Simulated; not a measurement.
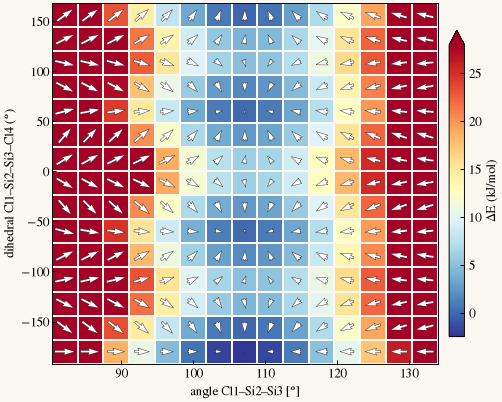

Energy landscape of Cl₂H₄Si₂, SMILES Cl[SiH2][SiH2]Cl. 
- The first coordinate is: angle Cl1–Si2–Si3; the second: dihedral Cl1–Si2–Si3–Cl4.
- Nothing is relaxed (all other coordinates rigid).
- The grid has 15 × 15 points.
- Points are written as (first, second).
- Energies: kJ/mol, counted from the relaxed molecule at the same level.
- The calculation used RKS PBE-D4/def2-SVP.

The picture shows one coloured cell a grid point, arrows along the force (downhill), their lengths compressed, one colour for all values above the top of the scale. 

Question: Where are the lowest and the highest points?

Answer: The lowest grid point is at (107.2°, −180°), −2.5 kJ/mol from the relaxed molecule at the same level. Some other grid points that lie below all their computed neighbours, which need not make them true minima: (107.2°, 60°) (2.5 kJ/mol higher); (107.2°, −60°) (2.6 kJ/mol higher). The highest grid point, (82.2°, −12°), lies 105.8 kJ/mol above the lowest.

The values on the grid:

```tsv
dihedral Cl1–Si2–Si3–Cl4 ↓, angle Cl1–Si2–Si3 →	82.2	85.7	89.3	92.9	96.4	100.0	103.6	107.2	110.7	114.3	117.9	121.4	125.0	128.6	132.2
156	48.8	34.7	23.2	14.3	7.9	3.4	0.7	−0.1	0.6	3.0	6.9	12.2	19.2	27.8	37.9
132	62.0	45.2	31.7	21.4	14.0	8.7	5.5	4.1	4.5	6.6	10.3	15.4	22.3	30.7	40.8
108	65.0	47.4	33.4	22.7	15.1	9.6	6.2	4.8	5.2	7.2	10.9	16.0	22.9	31.3	41.4
84	55.8	40.2	27.5	17.7	10.7	5.7	2.7	1.7	2.3	4.6	8.5	13.8	20.8	29.4	39.6
60	51.6	36.5	24.3	14.9	8.2	3.6	0.9	0.0	0.9	3.3	7.4	12.8	19.9	28.6	38.9
36	69.7	48.4	32.1	20.3	12.1	6.6	3.5	2.4	3.2	5.7	9.7	15.2	22.3	31.0	41.3
12	103.1	70.5	46.6	29.9	18.9	11.6	7.5	5.9	6.4	8.7	12.8	18.2	25.3	34.0	44.3
−12	103.3	70.6	46.7	30.0	19.0	11.7	7.5	5.9	6.4	8.7	12.7	18.2	25.3	34.0	44.2
−36	70.3	48.9	32.5	20.6	12.4	6.8	3.6	2.5	3.2	5.6	9.6	15.0	22.1	30.8	41.1
−60	52.4	37.2	24.8	15.4	8.6	3.8	1.1	0.1	0.9	3.3	7.2	12.6	19.7	28.3	38.5
−84	56.4	40.7	28.0	18.2	11.1	6.0	2.9	1.8	2.3	4.5	8.4	13.6	20.5	29.1	39.2
−108	65.3	47.8	33.8	23.1	15.4	9.8	6.4	4.9	5.2	7.2	10.8	15.9	22.7	31.1	41.1
−132	62.2	45.4	32.0	21.7	14.3	8.9	5.7	4.3	4.6	6.6	10.3	15.4	22.2	30.6	40.7
−156	48.9	34.9	23.4	14.5	8.1	3.6	0.9	0.0	0.7	3.0	6.9	12.2	19.2	27.7	37.9
−180	41.7	29.1	18.6	10.5	4.6	0.5	−1.8	−2.5	−1.6	0.9	5.0	10.4	17.5	26.1	36.3
```

The input of one point:

```yaml
crystal:
  periodic: [false, false, false]
  atoms:
    - { symbol: Cl, position_ang: [-2.13953, 1.492295, -0.111924] }
    - { symbol: Si, position_ang: [-0.083243, 1.184268, 0.076922] }
    - { symbol: Si, position_ang: [0.271501, -1.140196, 0.11071] }
    - { symbol: Cl, position_ang: [2.328028, -1.446599, 0.299577] }
    - { symbol: H, position_ang: [0.615621, 1.814204, -1.094417] }
    - { symbol: H, position_ang: [0.392733, 1.834904, 1.347599] }
    - { symbol: H, position_ang: [-0.427828, -1.789536, 1.274247] }
    - { symbol: H, position_ang: [-0.202568, -1.771427, -1.167582] }
basis:
  gaussian: { orbitals: def2-SVP }
hamiltonian:
  xc: pbe
  dispersion: d4
output:
  forces: true
```

The whole map (225 points run) took 13 min on 1 thread of Arm Neoverse V1 (shared host).
